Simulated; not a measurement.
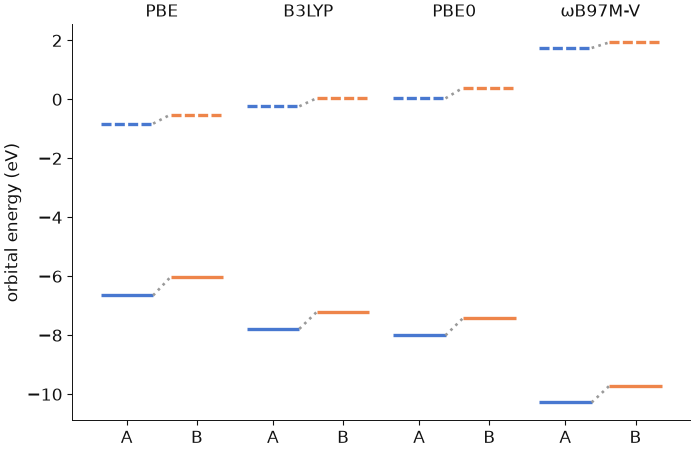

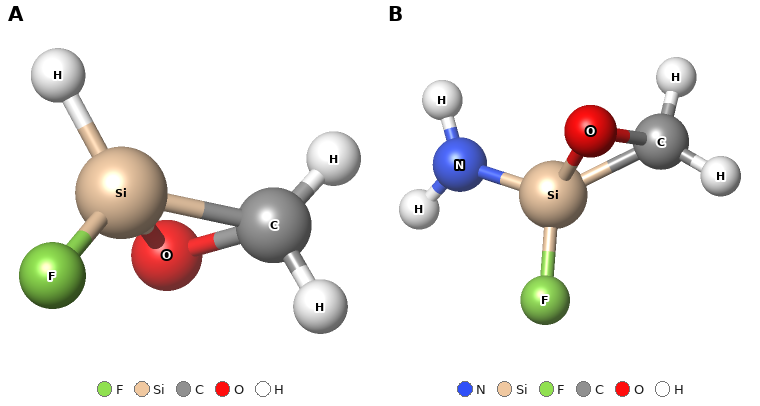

One change: A, CH₃FOSi (SMILES F[Si@H]1CO1), becomes B, CH₄FNOSi (SMILES N[Si@@]1(F)CO1). H on Si is replaced by NH₂. HOMO (solid) and LUMO (dashed) computed in def2-TZVPP at PBE0-D4/def2-TZVP geometries, both minima by their frequencies, gas phase. Empty levels above zero depend strongly on the basis.

Q: What does the change do to HOMO and LUMO?

A: PBE: the HOMO rises by 0.63 eV, the LUMO rises by 0.31 eV, and the separation goes from 5.83 to 5.50 eV. B3LYP: the HOMO rises by 0.58 eV, the LUMO rises by 0.28 eV, and the separation goes from 7.55 to 7.25 eV. PBE0: the HOMO rises by 0.59 eV, the LUMO rises by 0.36 eV, and the separation goes from 8.04 to 7.81 eV. ωB97M-V: the HOMO rises by 0.56 eV, the LUMO rises by 0.19 eV, and the separation goes from 12.02 to 11.65 eV.

Q: Do the functionals agree on the effect?

A: They agree on the direction for both levels; the HOMO shift lies between 0.56 and 0.63 eV and the LUMO shift between 0.19 and 0.36 eV, while the separations themselves differ by up to 6.2 eV between functionals.
